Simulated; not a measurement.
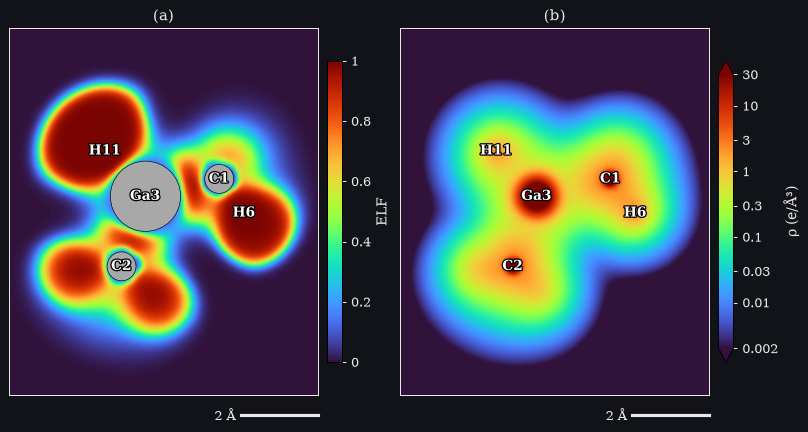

*C$_{2}$H$_{7}$GaMg (SMILES [CH3][GaH][CH2][MgH]). (a) electron localisation function; (b) electron density on the plane of atoms Ga3, C1 and H6. Grey discs cover the atomic cores in the ELF map.*

Geometry: PBE0-D3(BJ)/def2-SVP.

Method: isolated molecule in a Gaussian basis; Kohn-Sham density functional theory, functional PBE0.

```csv
atom,x (Å),y (Å),z (Å)
C,-2.2543,0.9883,0.9996
C,-0.3309,-1.8266,1.2728
Ga,-1.8022,-0.8615,0.4722
Mg,1.5199,-1.5904,0.3131
H,-2.1689,1.6686,0.1361
H,-1.6151,1.3704,1.8096
H,-3.3030,1.0401,1.3359
H,-0.1590,-1.5048,2.3169
H,-0.5107,-2.9177,1.2534
H,3.0430,-1.4193,-0.4330
H,-2.6102,-1.5227,-0.7188
```

**Describe what can be read from this map.**

The plane passes through C, Ga and H nuclei.
C–Ga (1.93 Å): the density is about 0.8 e/Å³ at the midpoint; the ELF peaks at about 0.90 in the valence shell of C, 0.7 Å from its nucleus, and is about 0.50 at the midpoint.
C–H (1.10 Å): the density is about 1.9 e/Å³ at the midpoint; the ELF climbs to about 1 towards the hydrogen, as it does in any bond to H: an ordinary covalent bond to hydrogen.
C–Ga (1.98 Å): ρ at the midpoint is about 0.77 e/Å³; the ELF peaks at about 0.95 in the valence shell of C, 0.7 Å from its nucleus, and is about 0.55 at the midpoint.
Ga–H (1.58 Å): ρ at the midpoint is about 0.94 e/Å³; the ELF climbs to about 1 towards the hydrogen.

Run time: the run behind this (11 atoms in its input) took 8.7 s on 2 threads of Intel Xeon at 2.7 GHz. Launch command: `dft run input.yaml --threads 2 --pin off --max-ram 4350MiB --events-out events.jsonl --progress --plain --runs-dir runs`. The host was shared, so the time is rough. The program was a development build.
